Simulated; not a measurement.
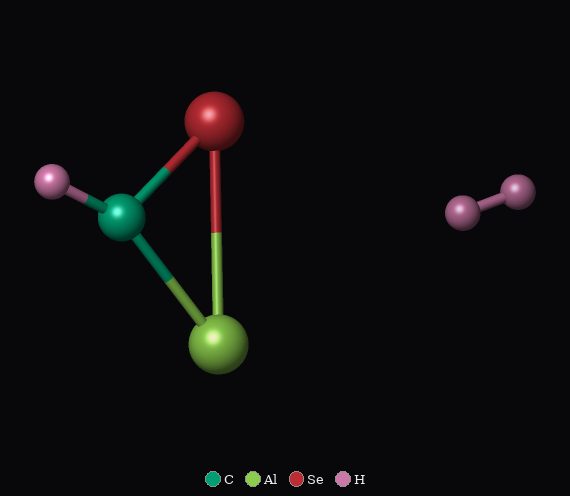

The computed structure is the end point of a PBE0-D4/def2-TZVP optimisation. No frequency run is at hand to confirm it as a minimum.

Q: Give the formula.

A: CH3AlSe, 6 atoms: 1 carbon, 3 hydrogen, 1 aluminium and 1 selenium. Judged by distances it falls into 2 fragments: CHAlSe, H2.

Q: What is the point group of this geometry?

A: C1.

Q: How many sets of symmetry-equivalent atoms are there?

A: 6: 1 C, 1 Al, 1 Se, 1 H, 1 H, 1 H.

Time and hardware: the PBE0-D4/def2-TZVP run behind this (6 atoms in its input) took 38 s (wall time) on 2 threads of Arm Neoverse V1. The host was shared, so the time is rough. The program was a development build.
